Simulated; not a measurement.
# Layer-resolved density of states of Ag(221)

The density of states of Ag(221), projected onto the atoms of each layer (PBEsol, 20 × 8 k-points in the plane). Symbols along the top name the layers, the dashed line is the Fermi level. The brightest or darkest 1 % of values share one colour.

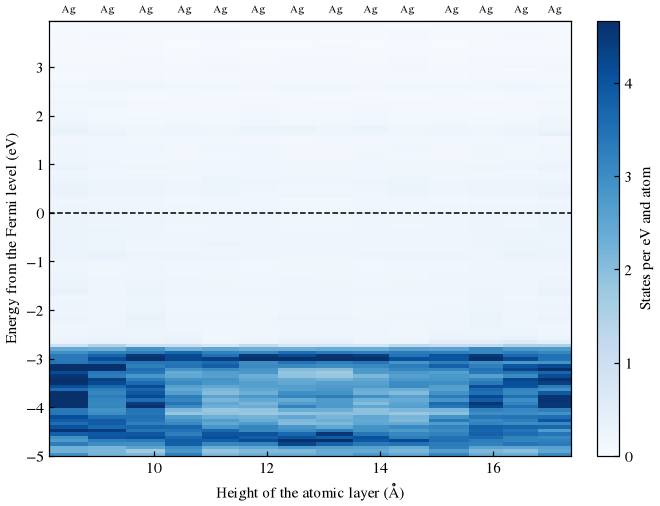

Within 1 eV of the Fermi level the lowest layer holds 0.27 states per eV and atom, the topmost 0.26 and the middle one 0.19. Near the lower face the layers keep the bulk's spacing, near the upper one they are relaxed.

Values given without a source come from calculations.

Measured cost: 4.7 min on 8 threads of Arm Neoverse N1, shared host (SCF and DOS, PBEsol, Ag, 14 atoms, k-mesh 20×8×1, cutoff 420 eV).
